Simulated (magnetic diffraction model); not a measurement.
# How large a moment the neutron lines of TiCuS₂ show

A calculated neutron powder pattern of TiCuS₂ (space group C2/m, No. 12); a = 6.756 Å, b = 3.489 Å, c = 7.077 Å and β = 103.4°, at a wavelength of 2.41 Å. The crystal is hypothetical, and its magnetic structure is assumed: cycloidal order with propagation vector (0, ⅓, 0), moments of 0.8 μ_B on Ti turning in the plane of a and b. The right-hand plot follows the strongest magnetic line shown, 0 ⅓ 0 at 13.2°, as the moment is made smaller. The grey line is a parabola through the largest moment.

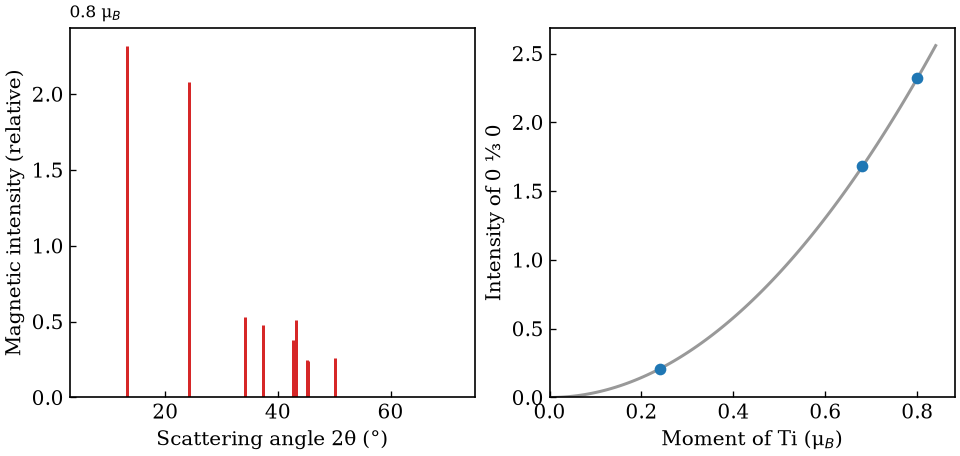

Magnetic intensity goes with the square of the moment: from 0.8 to 0.24 μ_B the moment falls to 30 % and the line to 9 %. Small moments are therefore hard to see with neutrons.
